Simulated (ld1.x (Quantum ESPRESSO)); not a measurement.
# Te: pseudopotential generation

System: tellurium (Te, Z = 52), core [Kr] 4d10, reference valence 5s2 5p1 (an ion of charge +3), valence charge 6.
Method: PAW potential, LDA (PZ), scalar-relativistic, made with ld1.x (Quantum ESPRESSO) 7.5.

**Input file**
```
 &input
   title='Te', zed=52., rel=1, dft='PZ', iswitch=3,
   config='[Kr] 4d10 5s2 5p1',
   nld=2, rlderiv=2.60, eminld=-5.0, emaxld=5.0, deld=0.02
 /
 &inputp
   pseudotype=3, lpaw=.true., tm=.true., lloc=-1, rcloc=1.55,
   nlcc=.true., new_core_ps=.true.,
   which_augfun='BESSEL', rmatch_augfun=1.50,
   file_pseudopw='Te.UPF', file_wfcaegen='ae.wfc', file_wfcncgen='nc.wfc', file_beta='beta', file_chi='chi', file_wfcusgen='us.wfc'
 /
4
5S  1  0   2.00   0.00  1.40  1.85  0.0
5S  1  0   0.00  -1.90  1.40  1.85  0.0
5P  2  1   1.00   0.00  2.05  2.40  0.0
5P  2  1   0.00  -1.95  2.05  2.40  0.0
 &test
   configts(1)='5s2 5p1'
 /
```

Launched with:
```bash
ld1.x < Te.in > Te.out
```

**Log**
```
     Program LD1 v.7.5
     --------------------------- All-electron run ----------------------------

     Te
     scalar relativistic calculation

     atomic number is 52.00
     dft =PZ   lsd =0 sic =0 latt =0  beta=0.20 tr2=1.0E-14
     Exchange-correlation= PZ
                           (   1   1   0   0   0   0   0)
     mesh =1245 r(mesh) =  99.36066 a.u. xmin = -7.00 dx = 0.01250
     1 Ry =  13.60569312 eV, c = 137.03599908

     n l     nl                  e(Ry)          e(Ha)          e(eV)
     1 0     1S 1( 2.00)     -2324.4008     -1162.2004    -31625.0846
     2 0     2S 1( 2.00)      -358.4663      -179.2331     -4877.1825
     2 1     2P 1( 6.00)      -322.2146      -161.1073     -4383.9527
     3 0     3S 1( 2.00)       -73.1360       -36.5680      -995.0663
     3 1     3P 1( 6.00)       -61.3504       -30.6752      -834.7150
     4 0     4S 1( 2.00)       -14.3310        -7.1655      -194.9837
     4 1     4P 1( 6.00)       -10.6679        -5.3340      -145.1443
     3 2     3D 1(10.00)       -43.4779       -21.7389      -591.5465
     4 2     4D 1(10.00)        -5.3259        -2.6629       -72.4622
     5 0     5S 1( 2.00)        -3.1707        -1.5854       -43.1397
     5 1     5P 1( 1.00)        -2.3512        -1.1756       -31.9893

     final scf error:  5.9E-15 reached in  22 iterations

     Etot =  -13573.630912 Ry,   -6786.815456 Ha, -184678.656752 eV

     Ekin =   14218.753644 Ry,    7109.376822 Ha,  193455.998675 eV
     Encl =  -32735.670017 Ry,  -16367.835009 Ha, -445391.480427 eV
     Eh   =    5281.105981 Ry,    2640.552990 Ha,   71853.107324 eV
     Exc  =    -337.820520 Ry,    -168.910260 Ha,   -4596.282325 eV

     normalization and overlap integrals

     s(1S/1S) =  1.000000  <r> =   0.0278  <r2> =    0.0010  r(max) =   0.0181
     s(2S/2S) =  1.000000  <r> =   0.1200  <r2> =    0.0170  r(max) =   0.1014
     s(2P/2P) =  1.000000  <r> =   0.1048  <r2> =    0.0134  r(max) =   0.0810
     s(3S/3S) =  1.000000  <r> =   0.3226  <r2> =    0.1190  r(max) =   0.2934
     s(3P/3P) =  1.000000  <r> =   0.3206  <r2> =    0.1192  r(max) =   0.2861
     s(4S/4S) =  1.000000  <r> =   0.7642  <r2> =    0.6604  r(max) =   0.7038
     s(4P/4P) =  1.000000  <r> =   0.8203  <r2> =    0.7677  r(max) =   0.7399
     s(3D/3D) =  1.000000  <r> =   0.2970  <r2> =    0.1045  r(max) =   0.2372
     s(4D/4D) =  1.000000  <r> =   0.9655  <r2> =    1.0928  r(max) =   0.8076
     s(5S/5S) =  1.000000  <r> =   1.9151  <r2> =    4.1086  r(max) =   1.7311
     s(5P/5P) =  1.000000  <r> =   2.2182  <r2> =    5.5270  r(max) =   1.9863

     ------------------------ End of All-electron run ------------------------

     --------------------- Generating PAW atomic setup --------------------

      Generating local potential from pseudized AE potential:
      Matching radius rcloc =   1.5500

      Local pseudo, rcloc= 1.566 Estimated cut-off energy=     9.54 Ry

      Computing core charge for nlcc:

       r > 1.55 : true rho core
      Core charge pseudized with two Bessel functions
      Integrated core pseudo-charge :  14.72
      Wfc-us  5S rcutus= 1.866  Estimated cut-off energy=    13.27 Ry
      Wfc-us  5S rcutus= 1.866  Estimated cut-off energy=    15.43 Ry
      Wfc-us  5P rcutus= 2.396  Estimated cut-off energy=    13.74 Ry
      Wfc-us  5P rcutus= 2.396  Estimated cut-off energy=    14.69 Ry

     Required augmentation: BESSEL   radius:    1.500000
     Suggested rho cutoff for augmentation:  23.94 Ry

 %%%%%%%%%%%%%%%%%%%%%%%%%%%%%%%%%%%%%%%%%%%%%%%%%%%%%%%%%%%%%%%%%%%%%%%%%%%%%%
     Error in routine new_paw_hamiltonian (1):
     negative rho
 %%%%%%%%%%%%%%%%%%%%%%%%%%%%%%%%%%%%%%%%%%%%%%%%%%%%%%%%%%%%%%%%%%%%%%%%%%%%%%

     stopping ...
```

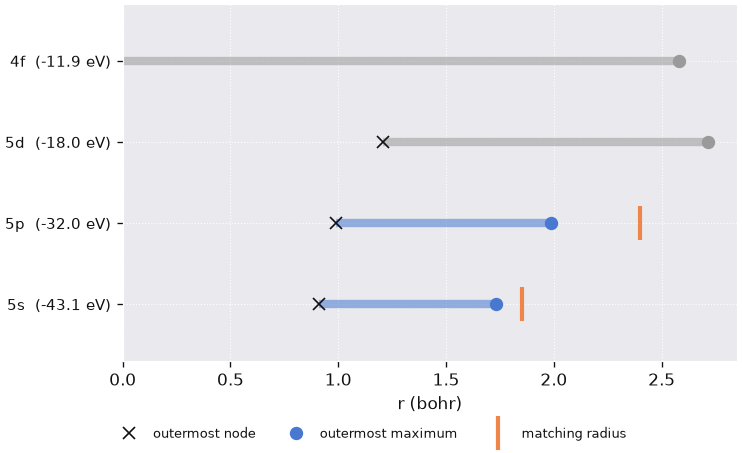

*Outer shells of the all-electron reference atom: each bar runs from the outermost node (or the nucleus) to the outermost maximum of u(r); the tick is the radius chosen for the pseudo-wave. Shells without a tick have no pseudo-wave of their own. Levels, nodes and maxima are from ld1.x, scalar-relativistic.*

- Radii against the shells: 5s: 1.85 bohr, outside the maximum; 5p: 2.40 bohr, outside the maximum.

**Outcome**

| quantity | value |
| --- | --- |
| outcome | ended with an error |
| hardware | 1 CPU thread, shared host |

**What went wrong**

The generator stopped with the message “new_paw_hamiltonian: negative rho”. In words: the spherical valence density built from the smooth waves and the augmentation charge turned negative at some radius.

Run time: the calculation behind this lasted 0.14 s of wall time on one thread (processor not recorded).
